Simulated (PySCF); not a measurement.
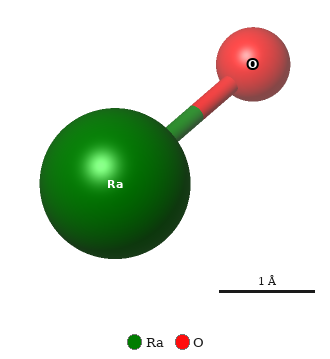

Figure 1. The input geometry (ball-and-stick view, seen at an oblique angle). Sticks mark near contacts.

# RaO: single-point calculation

RaO, computed with UHF/crenbl (PySCF 2.14.0).

Some settings of this run were made unusual or wrong on purpose.

### Input file
```python
from pyscf import gto, scf

mol = gto.M(
    atom='Ra 0 0 0; O 0 0 2.297',
    basis='crenbl',
    ecp={'Ra': 'crenbl', 'O': 'crenbl'},
    charge=0,
    spin=0,
    verbose=4,
)
mf = scf.UHF(mol)
mf = scf.addons.smearing_(mf, sigma=0.2, method='fermi')
mf.kernel()
mf.dip_moment()
print('orbital energies (hartree):', [e[max(0, n-3):n+3].round(4) for e, n in zip(mf.mo_energy, mol.nelec)])
```

Run on 1 CPU thread, shared host.

Launch command:
```bash
OMP_NUM_THREADS=1 python input.py
```

### Output
```
PySCF version 2.14.0

[INPUT] verbose = 4
[INPUT] num. atoms = 2
[INPUT] num. electrons = 16
[INPUT] charge = 0
[INPUT] spin (= nelec alpha-beta = 2S) = 0
[INPUT] symmetry False subgroup None
[INPUT] Mole.unit = angstrom
[INPUT] Symbol           X                Y                Z      unit          X                Y                Z       unit  Magmom
[INPUT]  1 Ra     0.000000000000   0.000000000000   0.000000000000 AA    0.000000000000   0.000000000000   0.000000000000 Bohr   0.0
[INPUT]  2 O      0.000000000000   0.000000000000   2.297000000000 AA    0.000000000000   0.000000000000   4.340700908126 Bohr   0.0

nuclear repulsion = 13.8226524402264
number of shells = 22
number of NR pGTOs = 56
number of NR cGTOs = 56
basis = crenbl
ecp = {'Ra': 'crenbl', 'O': 'crenbl'}

******** <class 'pyscf.scf.smearing.SmearingUHF'> ********
method = SmearingUHF
initial guess = minao
damping factor = 0
level_shift factor = 0
DIIS = <class 'pyscf.scf.diis.CDIIS'>
diis_start_cycle = 1
diis_space = 8
diis_damp = 0
SCF conv_tol = 1e-09
SCF conv_tol_grad = None
SCF max_cycles = 50
direct_scf = True
direct_scf_tol = 1e-13
number electrons alpha = 8  beta = 8
Set gradient conv threshold to 3.16228e-05
init E= -22.0572532980021
    sigma = 0.2  Optimized mu = -0.507788479353  entropy = 15.6759543605
    Total E(T) = -37.7015791996862  Free energy = -40.8367700717829  E0 = -39.2691746357346
cycle= 1 E= -37.7015791996862  delta_E= -15.6  |g|= 0.647  |ddm|= 19.3
    sigma = 0.2  Optimized mu = -0.501873615214  entropy = 13.8436197757
    Total E(T) = -37.9364924546308  Free energy = -40.7052164097739  E0 = -39.3208544322024
cycle= 2 E= -37.9364924546308  delta_E= -0.235  |g|= 1.08  |ddm|= 7.45
    sigma = 0.2  Optimized mu = -0.425545235643  entropy = 16.4774870831
    Total E(T) = -37.4656403523714  Free energy = -40.7611377689815  E0 = -39.1133890606765
cycle= 3 E= -37.4656403523714  delta_E= 0.471  |g|= 0.793  |ddm|= 5.61
    sigma = 0.2  Optimized mu = -0.472280169587  entropy = 15.0418800042
    Total E(T) = -37.8908594903538  Free energy = -40.8992354911889  E0 = -39.3950474907714
cycle= 4 E= -37.8908594903538  delta_E= -0.425  |g|= 0.181  |ddm|= 3.41
    sigma = 0.2  Optimized mu = -0.460642466968  entropy = 15.3601976794
    Total E(T) = -37.8346533477254  Free energy = -40.9066928836152  E0 = -39.3706731156703
cycle= 5 E= -37.8346533477254  delta_E= 0.0562  |g|= 0.0101  |ddm|= 0.605
    sigma = 0.2  Optimized mu = -0.462227147015  entropy = 15.334922145
    Total E(T) = -37.8397273336831  Free energy = -40.9067117626771  E0 = -39.3732195481801
cycle= 6 E= -37.8397273336831  delta_E= -0.00507  |g|= 0.00429  |ddm|= 0.0331
    sigma = 0.2  Optimized mu = -0.462030240856  entropy = 15.3346953887
    Total E(T) = -37.839776630868  Free energy = -40.9067157086078  E0 = -39.3732461697379
cycle= 7 E= -37.839776630868  delta_E= -4.93e-05  |g|= 0.000886  |ddm|= 0.00884
    sigma = 0.2  Optimized mu = -0.462102701218  entropy = 15.3330829262
    Total E(T) = -37.8400994367188  Free energy = -40.9067160219567  E0 = -39.3734077293378
cycle= 8 E= -37.8400994367188  delta_E= -0.000323  |g|= 0.000214  |ddm|= 0.00294
    sigma = 0.2  Optimized mu = -0.46210959253  entropy = 15.3327941693
    Total E(T) = -37.8401575354923  Free energy = -40.9067163693439  E0 = -39.3734369524181
cycle= 9 E= -37.8401575354923  delta_E= -5.81e-05  |g|= 0.000303  |ddm|= 0.000931
    sigma = 0.2  Optimized mu = -0.462106882832  entropy = 15.3328543529
    Total E(T) = -37.8401455442525  Free energy = -40.9067164148365  E0 = -39.3734309795445
cycle= 10 E= -37.8401455442525  delta_E= 1.2e-05  |g|= 0.000284  |ddm|= 0.000128
    sigma = 0.2  Optimized mu = -0.462118416921  entropy = 15.3327705292
    Total E(T) = -37.8401612327096  Free energy = -40.9067153385564  E0 = -39.373438285633
cycle= 11 E= -37.8401612327096  delta_E= -1.57e-05  |g|= 0.000224  |ddm|= 0.0021
    sigma = 0.2  Optimized mu = -0.46209319288  entropy = 15.3333779752
    Total E(T) = -37.8400393572999  Free energy = -40.9067149523483  E0 = -39.3733771548241
cycle= 12 E= -37.8400393572999  delta_E= 0.000122  |g|= 0.000107  |ddm|= 0.00182
    sigma = 0.2  Optimized mu = -0.462102394815  entropy = 15.3331431573
    Total E(T) = -37.840086239158  Free energy = -40.9067148706127  E0 = -39.3734005548854
cycle= 13 E= -37.840086239158  delta_E= -4.69e-05  |g|= 5.02e-05  |ddm|= 0.000872
    sigma = 0.2  Optimized mu = -0.462098425  entropy = 15.3332558932
    Total E(T) = -37.8400636742285  Free energy = -40.9067148528643  E0 = -39.3733892635464
cycle= 14 E= -37.8400636742285  delta_E= 2.26e-05  |g|= 9.77e-06  |ddm|= 0.000631
    sigma = 0.2  Optimized mu = -0.462099114154  entropy = 15.3332391463
    Total E(T) = -37.8400670236337  Free energy = -40.9067148528866  E0 = -39.3733909382602
cycle= 15 E= -37.8400670236337  delta_E= -3.35e-06  |g|= 5.46e-06  |ddm|= 4.67e-05
    sigma = 0.2  Optimized mu = -0.462099192441  entropy = 15.3332396055
    Total E(T) = -37.8400669319963  Free energy = -40.9067148530968  E0 = -39.3733908925465
cycle= 16 E= -37.8400669319963  delta_E= 9.16e-08  |g|= 3.17e-06  |ddm|= 3.87e-05
    sigma = 0.2  Optimized mu = -0.462098868988  entropy = 15.333245395
    Total E(T) = -37.840065774255  Free energy = -40.9067148532493  E0 = -39.3733903137521
cycle= 17 E= -37.840065774255  delta_E= 1.16e-06  |g|= 2.04e-06  |ddm|= 3.97e-05
    sigma = 0.2  Optimized mu = -0.46209901207  entropy = 15.333243125
    Total E(T) = -37.8400662282405  Free energy = -40.9067148532481  E0 = -39.3733905407443
cycle= 18 E= -37.8400662282405  delta_E= -4.54e-07  |g|= 8.76e-07  |ddm|= 2.79e-05
    sigma = 0.2  Optimized mu = -0.462099059559  entropy = 15.3332420736
    Total E(T) = -37.8400664385229  Free energy = -40.9067148532476  E0 = -39.3733906458853
cycle= 19 E= -37.8400664385229  delta_E= -2.1e-07  |g|= 2.41e-07  |ddm|= 4.07e-06
    sigma = 0.2  Optimized mu = -0.462099056998  entropy = 15.3332420124
    Total E(T) = -37.8400664507658  Free energy = -40.9067148532476  E0 = -39.3733906520067
cycle= 20 E= -37.8400664507658  delta_E= -1.22e-08  |g|= 9.75e-08  |ddm|= 6.37e-07
    sigma = 0.2  Optimized mu = -0.462099054918  entropy = 15.3332419664
    Total E(T) = -37.8400664599637  Free energy = -40.9067148532476  E0 = -39.3733906566057
cycle= 21 E= -37.8400664599637  delta_E= -9.2e-09  |g|= 2.64e-08  |ddm|= 2.37e-07
    sigma = 0.2  Optimized mu = -0.462099055945  entropy = 15.3332419427
    Total E(T) = -37.8400664647167  Free energy = -40.9067148532477  E0 = -39.3733906589822
cycle= 22 E= -37.8400664647167  delta_E= -4.75e-09  |g|= 2.25e-08  |ddm|= 1.49e-07
    sigma = 0.2  Optimized mu = -0.462099056708  entropy = 15.3332419087
    Total E(T) = -37.8400664714987  Free energy = -40.9067148532477  E0 = -39.3733906623732
cycle= 23 E= -37.8400664714987  delta_E= -6.78e-09  |g|= 3.32e-08  |ddm|= 8.73e-08
    sigma = 0.2  Optimized mu = -0.462099057535  entropy = 15.3332419082
    Total E(T) = -37.8400664716162  Free energy = -40.9067148532476  E0 = -39.3733906624319
cycle= 24 E= -37.8400664716162  delta_E= -1.18e-10  |g|= 2.04e-08  |ddm|= 3.63e-08
    sigma = 0.2  Optimized mu = -0.462099057747  entropy = 15.3332419388
    Total E(T) = -37.8400664654872  Free energy = -40.9067148532476  E0 = -39.3733906593674
```

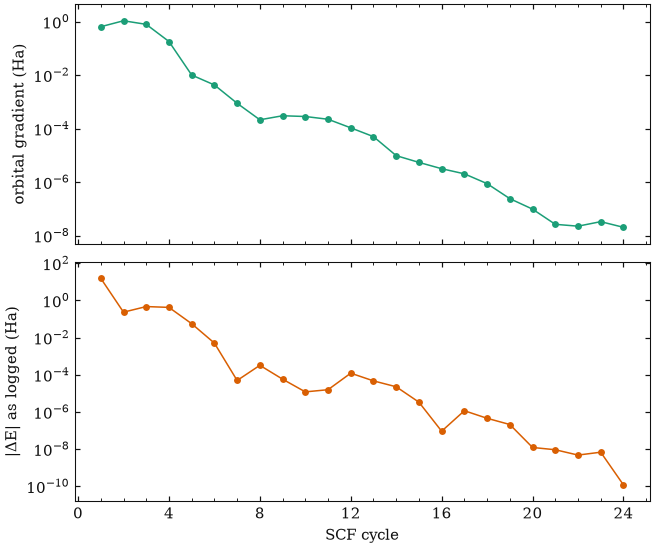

Figure 2. Convergence of the self-consistent field: orbital gradient and size of the energy change against the SCF cycle. The residual falls almost steadily, with no more than small rises.

```
Extra cycle  E= -37.8400664654872  delta_E= 6.13e-09  |g|= 3.16e-08  |ddm|= 1.07e-07
converged SCF energy = -37.8400664654872  <S^2> = -6.5369932e-13  2S+1 = 1
Dipole moment(X, Y, Z, Debye): -0.00000, -0.00000,  1.56975
orbital energies (hartree): [array([-0.6   , -0.6   , -0.5666, -0.0815, -0.0092, -0.0092]), array([-0.6   , -0.6   , -0.5666, -0.0815, -0.0092, -0.0092])]
```

### What the run reported

- outcome: converged
- SCF energy: −37.840066 hartree
- dipole moment: 1.57 D
- wall time: 1.2 s

Some settings of this run were drawn to be unusual or wrong. It converged; results that depend on the unusual settings are not reference values.

Hardware used: one thread of Intel Xeon Platinum 8488C. The machine was shared with other jobs.
